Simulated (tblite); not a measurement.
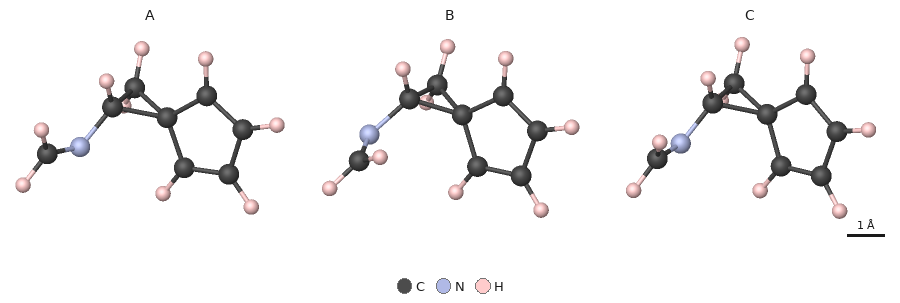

3 geometries from one relaxation of C₈H₉N, in shuffled order. A ball-and-stick model, seen at a tilt.

Method: GFN2-xTB geometry optimisation, gas phase in tblite 0.8.0. 

Question: Order the frames from highest to lowest energy.

Answer: B, C, A. They are steps 0, 37, 108, at +31.7 kJ/mol, +5.17 kJ/mol relative to the last. The energy falls by 31.7 kJ/mol in 108 geometry steps. An H atom moves most after the best rigid fit: 1.28 Å. By element the largest moves are H 1.28 Å, N 0.47 Å, C 0.37 Å. Some distances before and after: C–N 1.462 → 1.396 Å, C–C 1.506 → 1.542 Å, C–C 1.474 → 1.507 Å, C–N 1.284 → 1.255 Å. Among the angles between lasting bonds that change: C–N–C 116.0° → 120.6°, N–C–C 120.1° → 116.2°, C–C–H 124.4° → 128.0°. Groups turn about C–N by about 55°. The run took 2.2 s on 1 thread of Intel(R) Xeon(R) Processor @ 2.50GHz, on a shared host.
